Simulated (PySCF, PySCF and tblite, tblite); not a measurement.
# 4-fluorophenetole (C8H9FO): a path driven as rotation about a bond, and NMR exchange

Aim: the barrier and rate of rotation about a bond in 4-fluorophenetole (C8H9FO) (`CCOc1ccc(F)cc1`), and what it does to NMR lines.

Computed with tblite 0.8.0 (tight binding) and PySCF 2.14.0 (DFT, with response routines of our own); each step states its level. Atoms count from 0 throughout.

## Step 1: The starting structure

19 atoms, charge 0, multiplicity 1; geometry from: force field or distance geometry start.

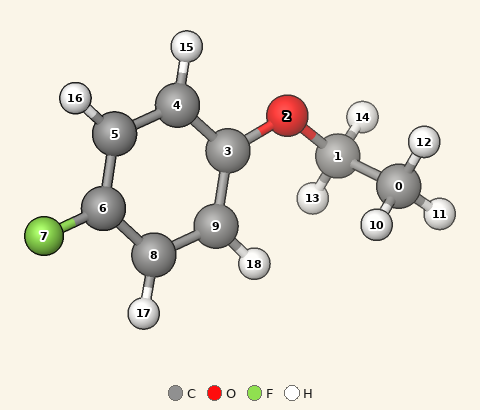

The starting geometry (carbon grey, oxygen red, fluorine green, hydrogen white), atoms numbered.

## Step 2: GFN2-xTB relaxation, start minimum

Job settings and geometry (Å):

```
{"job": {"xc": "GFN2-xTB", "basis": "xTB", "kind": "relax"}, "charge": 0, "multiplicity": 1}
C      2.776900    -0.579200     0.413500
C      2.143200     0.316500    -0.659700
O      1.080300     1.071300    -0.105100
C     -0.191400     0.559300    -0.144600
C     -1.190800     1.431900     0.301700
C     -2.532100     1.034900     0.321200
C     -2.860900    -0.247500    -0.079600
F     -4.136600    -0.635100    -0.045100
C     -1.878400    -1.144700    -0.499500
C     -0.547700    -0.742100    -0.525500
H      2.049200    -1.316100     0.786100
H      3.634700    -1.109400     0.018000
H      3.079400     0.023200     1.285500
H      1.863300    -0.248200    -1.549100
H      2.900400     1.043300    -0.977000
H     -0.923300     2.440900     0.619600
H     -3.301300     1.721500     0.658300
H     -2.169200    -2.149500    -0.804100
H      0.194300    -1.461800    -0.850100
```

The run is started by

```console
$ OMP_NUM_THREADS=1 python ens_run.py task.json out
```

This one command runs the whole study; its stages follow in the order run.

Log:

```text
step      E/eV     max force
  0    -830.12179    1.017
  1    -830.16399    0.430
  2    -830.17682    0.273
  3    -830.18453    0.164
  4    -830.18748    0.131
  5    -830.18936    0.100
  6    -830.19059    0.071
  7    -830.19152    0.071
  8    -830.19200    0.062
  9    -830.19230    0.041
 10    -830.19254    0.042
 11    -830.19276    0.038
 12    -830.19293    0.034
 13    -830.19306    0.026
 14    -830.19316    0.022
 15    -830.19324    0.022
 16    -830.19334    0.029
 17    -830.19348    0.032
 18    -830.19367    0.040
 19    -830.19390    0.050
 20    -830.19417    0.056
 21    -830.19451    0.053
 22    -830.19495    0.064
 23    -830.19547    0.063
 24    -830.19595    0.048
 25    -830.19634    0.048
 26    -830.19665    0.041
 27    -830.19695    0.042
 28    -830.19725    0.038
 29    -830.19754    0.034
 30    -830.19779    0.036
 31    -830.19798    0.028
 32    -830.19813    0.025
 33    -830.19824    0.029
 34    -830.19837    0.036
 35    -830.19851    0.034
 36    -830.19866    0.027
 37    -830.19877    0.023
 38    -830.19885    0.020
 39    -830.19892    0.022
 40    -830.19900    0.018
 41    -830.19907    0.019
 42    -830.19913    0.019
 43    -830.19920    0.022
 44    -830.19925    0.021
 45    -830.19931    0.017
 46    -830.19936    0.018
 47    -830.19941    0.017
 48    -830.19946    0.015
 49    -830.19949    0.014
 50    -830.19951    0.014
 51    -830.19954    0.014
 52    -830.19958    0.016
 53    -830.19963    0.016
 54    -830.19967    0.014
 55    -830.19971    0.013
 56    -830.19973    0.012
 57    -830.19976    0.012
 58    -830.19979    0.012
 59    -830.19981    0.011
 60    -830.19983    0.011
 61    -830.19985    0.012
 62    -830.19988    0.012
 63    -830.19991    0.011
 64    -830.19993    0.010
 65    -830.19996    0.012
 66    -830.20000    0.016
 67    -830.20006    0.017
 68    -830.20011    0.017
 69    -830.20017    0.017
 70    -830.20023    0.021
 71    -830.20029    0.018
 72    -830.20033    0.014
 73    -830.20035    0.011
 74    -830.20037    0.009
 75    -830.20039    0.011
 76    -830.20042    0.012
 77    -830.20044    0.012
 78    -830.20045    0.011
 79    -830.20046    0.007
 80    -830.20047    0.006
 81    -830.20047    0.004
 82    -830.20047    0.004
 83    -830.20048    0.004
 84    -830.20048    0.005
 85    -830.20048    0.003
 86    -830.20048    0.002
```

Gain 0.079 eV; displacement 0.12 Å root mean square.

## Step 3: Relaxed scan, rotation

Job settings and geometry (Å):

```
{"job": {"xc": "GFN2-xTB", "basis": "xTB", "coordinate": [["t", [4, 3, 2, 1], 0.5], ["t", [9, 3, 2, 1], 0.5]], "kind": "drive"}, "charge": 0, "multiplicity": 1}
C      2.645092    -0.592035     0.452767
C      2.170598     0.329062    -0.667407
O      1.067116     1.127207    -0.286890
C     -0.176339     0.583313    -0.214771
C     -1.171316     1.438515     0.268063
C     -2.478898     1.016080     0.372188
C     -2.795290    -0.276287    -0.010244
F     -4.075560    -0.701472     0.090994
C     -1.833745    -1.140520    -0.491770
C     -0.520853    -0.710966    -0.593797
H      1.869785    -1.302194     0.729539
H      3.526133    -1.138817     0.128365
H      2.898147    -0.002426     1.330176
H      1.941683    -0.242511    -1.575185
H      2.954563     1.052822    -0.907423
H     -0.888374     2.438579     0.554654
H     -3.249985     1.671623     0.744121
H     -2.108890    -2.141842    -0.783346
H      0.216328    -1.398881    -0.975598
```

Log:

```text
point  coordinate     E/eV
  0     99.600     -830.18713
  1    114.500     -830.15615
  2    129.300     -830.10344
  3    144.300     -830.04592
  4    159.400     -829.98750
  5    174.700     -829.95867
  6    190.000     -829.96241
  7    205.300     -830.00128
  8    220.400     -830.06555
  9    235.300     -830.12364
 10    250.200     -830.17164
 11    264.900     -830.19009
```

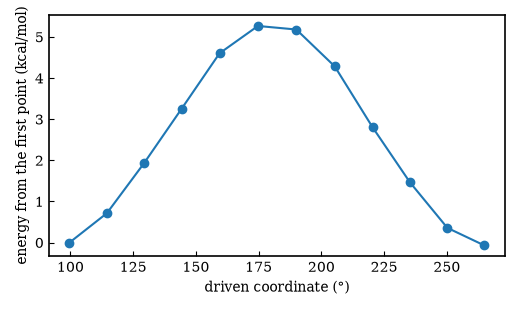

Energy along the scan.

## Step 4: Nudged elastic band, leg 1

Changed since step 3:

```diff
@@ -1,2 +1,2 @@
-{"job": {"xc": "GFN2-xTB", "basis": "xTB", "coordinate": [["t", [4, 3, 2, 1], 0.5], ["t", [9, 3, 2, 1], 0.5]], "kind": "drive"}, "charge": 0, "multiplicity": 1}
+{"job": {"xc": "GFN2-xTB", "basis": "xTB", "kind": "neb"}, "charge": 0, "multiplicity": 1}
 C      2.645092    -0.592035     0.452767
```

Log:

```text
image   E - E0 / eV
  0       0.0000
  1       0.0436
  2       0.1566
  3       0.2432
  4       0.1840
  5       0.0575
  6       0.0051
```

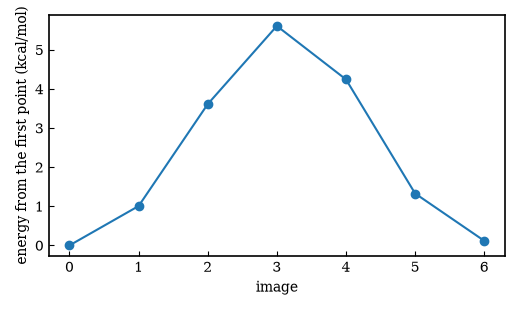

Energy along the band.

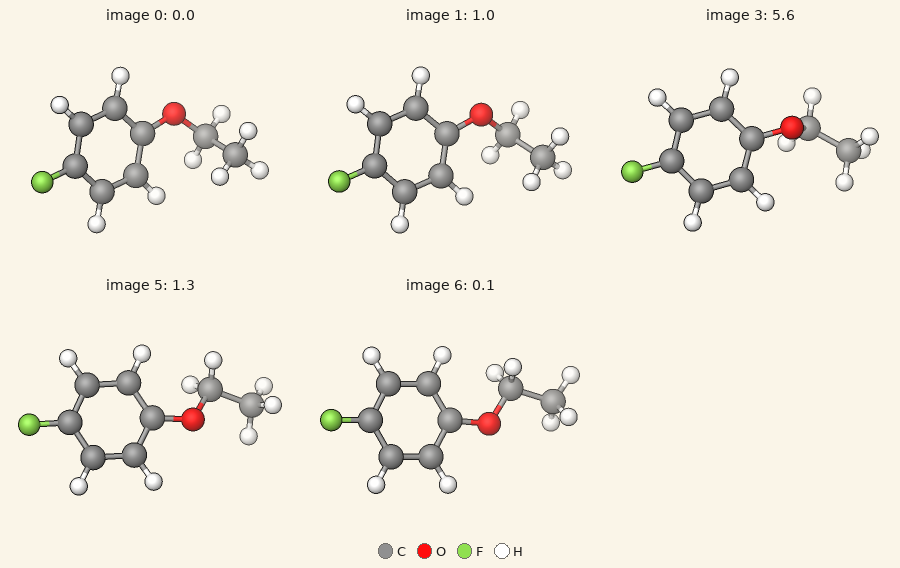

Images along the band, with energies in kcal/mol.

## Step 5: Saddle search, leg 1

Job settings and geometry (Å):

```
{"job": {"xc": "GFN2-xTB", "basis": "xTB", "kind": "saddle"}, "charge": 0, "multiplicity": 1}
C      3.150821    -0.500646     0.069817
C      1.988045     0.434886    -0.229315
O      1.031618     0.375743     0.826301
C     -0.278641     0.217294     0.439724
C     -1.103042     1.328380     0.294625
C     -2.433449     1.165838    -0.043393
C     -2.921971    -0.112019    -0.244208
F     -4.221009    -0.269419    -0.576962
C     -2.120580    -1.231426    -0.111973
C     -0.792989    -1.058928     0.233269
H      2.802932    -1.529254     0.122756
H      3.903416    -0.421842    -0.710661
H      3.598225    -0.238024     1.024246
H      1.519548     0.164232    -1.182947
H      2.343961     1.471658    -0.299839
H     -0.695685     2.315232     0.453834
H     -3.090617     2.013549    -0.154414
H     -2.536083    -2.213756    -0.272848
H     -0.144501    -1.911497     0.361988
```

Log:

```text
step      E/eV     max force
  0    -829.95724   0.0493
  1    -829.95875   0.0682
  2    -829.96149   0.1072
  3    -829.96511   0.1319
  4    -829.96994   0.1323
  5    -829.97480   0.0879
  6    -829.97980   0.0728
  7    -829.98384   0.1135
  8    -829.98741   0.1588
  9    -829.99215   0.1242
 10    -829.99368   0.1860
 11    -829.99650   0.0600
 12    -829.99741   0.0621
 13    -829.99769   0.0420
 14    -829.99789   0.0124
 15    -829.99785   0.0520
 16    -829.99801   0.0100
 17    -829.99802   0.0022
lowest wavenumbers (cm-1): -66.3 51.9 77.9 198.8 200.0 297.5
```

Point group Cs; 1 imaginary mode, 66i cm⁻¹, carried by O2, C1. It was not shown to link both ends.

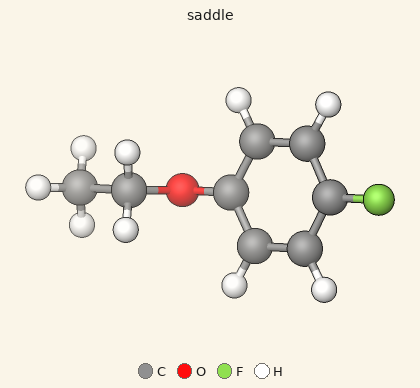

The saddle point.

## Step 6: Saddle search, leg 1

Job settings and geometry (Å):

```
{"job": {"xc": "GFN2-xTB", "basis": "xTB", "kind": "saddle"}, "charge": 0, "multiplicity": 1}
C      3.147673    -0.503535     0.072534
C      1.987877     0.435433    -0.230244
O      1.032110     0.389501     0.826546
C     -0.278249     0.223783     0.441067
C     -1.108602     1.331997     0.305000
C     -2.438377     1.166388    -0.035575
C     -2.920057    -0.112987    -0.243161
F     -4.218379    -0.278342    -0.575120
C     -2.113340    -1.228744    -0.116073
C     -0.785645    -1.054259     0.225989
H      2.794015    -1.530261     0.121452
H      3.898645    -0.425239    -0.709602
H      3.596395    -0.243695     1.027413
H      1.517159     0.152933    -1.179228
H      2.354603     1.466999    -0.320620
H     -0.706591     2.318272     0.479849
H     -3.099669     2.010658    -0.148116
H     -2.525198    -2.211360    -0.282399
H     -0.134368    -1.907542     0.340288
```

Log:

```text
step      E/eV     max force
  0    -829.95867   0.0671
  1    -829.95878   0.0666
  2    -829.96129   0.1072
  3    -829.96481   0.1292
  4    -829.96908   0.1687
  5    -829.97425   0.0914
  6    -829.97921   0.0815
  7    -829.98333   0.1175
  8    -829.98685   0.1610
  9    -829.99156   0.1066
 10    -829.99305   0.1653
 11    -829.99634   0.0464
 12    -829.99718   0.0683
 13    -829.99776   0.0305
 14    -829.99783   0.0465
 15    -829.99800   0.0091
 16    -829.99802   0.0024
lowest wavenumbers (cm-1): -66.2 52.2 77.9 199.0 200.0 297.5
```

Point group Cs; 1 imaginary mode, 66i cm⁻¹, carried by O2, C1. It was not shown to link both ends.

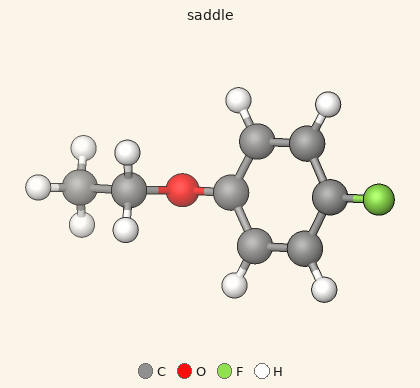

The saddle point.

## Step 7: Shieldings, start: PBE0/pcSseg-1

Job settings and geometry (Å):

```
{"job": {"kind": "nmr", "xc": "PBE0", "basis": "pcSseg-1", "pop": false}, "charge": 0, "multiplicity": 1}
C      2.645092    -0.592035     0.452767
C      2.170598     0.329062    -0.667407
O      1.067116     1.127207    -0.286890
C     -0.176339     0.583313    -0.214771
C     -1.171316     1.438515     0.268063
C     -2.478898     1.016080     0.372188
C     -2.795290    -0.276287    -0.010244
F     -4.075560    -0.701472     0.090994
C     -1.833745    -1.140520    -0.491770
C     -0.520853    -0.710966    -0.593797
H      1.869785    -1.302194     0.729539
H      3.526133    -1.138817     0.128365
H      2.898147    -0.002426     1.330176
H      1.941683    -0.242511    -1.575185
H      2.954563     1.052822    -0.907423
H     -0.888374     2.438579     0.554654
H     -3.249985     1.671623     0.744121
H     -2.108890    -2.141842    -0.783346
H      0.216328    -1.398881    -0.975598
```

Log:

```text
coarse grid: 16440 points
cycle   1  E = -484.5620810190  dE =  1.709e+00  |g| = 6.663e-01  |ddm| = 4.141e+00
cycle   2  E = -484.5101222471  dE =  5.196e-02  |g| = 8.797e-01  |ddm| = 1.318e+00
cycle   3  E = -484.6428552276  dE = -1.327e-01  |g| = 1.396e-01  |ddm| = 8.157e-01
cycle   4  E = -484.6466772659  dE = -3.822e-03  |g| = 4.690e-02  |ddm| = 1.574e-01
cycle   5  E = -484.6471466242  dE = -4.694e-04  |g| = 1.562e-02  |ddm| = 5.559e-02
cycle   6  E = -484.6472048895  dE = -5.827e-05  |g| = 4.294e-03  |ddm| = 1.922e-02
cycle   7  E = -484.6472091270  dE = -4.238e-06  |g| = 1.397e-03  |ddm| = 5.085e-03
final grid: 160824 points
cycle   8  E = -484.7237366548  dE = -4.426e-05  |g| = 1.295e-02  |ddm| = 4.566e-02
cycle   9  E = -484.7236982457  dE =  3.841e-05  |g| = 1.966e-02  |ddm| = 2.398e-02
cycle  10  E = -484.7237697851  dE = -7.154e-05  |g| = 1.816e-03  |ddm| = 1.561e-02
cycle  11  E = -484.7237705009  dE = -7.158e-07  |g| = 3.455e-04  |ddm| = 2.042e-03
cycle  12  E = -484.7237705213  dE = -2.043e-08  |g| = 1.930e-04  |ddm| = 5.402e-04
cycle  13  E = -484.7237705306  dE = -9.287e-09  |g| = 4.128e-05  |ddm| = 2.211e-04
cycle  14  E = -484.7237705310  dE = -3.953e-10  |g| = 1.496e-05  |ddm| = 4.614e-05
converged SCF energy = -484.7237705310

GIAO shielding tensors (ppm)
atom      isotropic    diamagn.    paramagn.     s11        s22        s33       span
  0 C      172.529     249.645     -77.116    153.138    177.723    186.726     33.589
  1 C      122.310     245.207    -122.896     87.016    113.363    166.552     79.536
  2 O      208.914     399.926    -191.012    128.651    220.458    277.632    148.981
  3 C       26.859     254.728    -227.869    -57.053     20.156    117.473    174.525
  4 C       61.123     254.647    -193.523    -25.700     47.003    162.067    187.768
  5 C       63.938     256.467    -192.529    -23.047     47.967    166.894    189.941
  6 C       20.804     256.667    -235.863    -58.945     36.479     84.879    143.824
  7 F      300.794     477.963    -177.170    226.408    316.659    359.314    132.907
  8 C       66.224     255.485    -189.261    -20.475     51.311    167.835    188.311
  9 C       73.531     259.911    -186.380    -10.349     49.424    181.518    191.866
 10 H       29.899      32.297      -2.398     24.241     31.632     33.824      9.583
 11 H       30.887      28.084       2.803     27.026     27.557     38.077     11.051
 12 H       30.456      29.939       0.517     26.389     28.251     36.730     10.341
 13 H       27.410      31.262      -3.852     24.290     26.405     31.533      7.243
 14 H       27.268      28.826      -1.558     21.908     27.193     32.702     10.795
 15 H       24.506      32.335      -7.829     20.461     24.609     28.449      7.988
 16 H       24.398      28.874      -4.475     20.897     25.220     27.079      6.182
 17 H       24.488      29.864      -5.376     20.813     25.087     27.565      6.752
 18 H       24.970      34.635      -9.665     20.430     24.440     30.039      9.610
```

Wall time 30 s (1 thread of Arm Neoverse V2, shared host); peak memory 0.89 GiB.

Key values: HOMO -6.38 eV, LUMO -0.47 eV; dipole 2.66 D.

(Continued in part 2 of 2.)
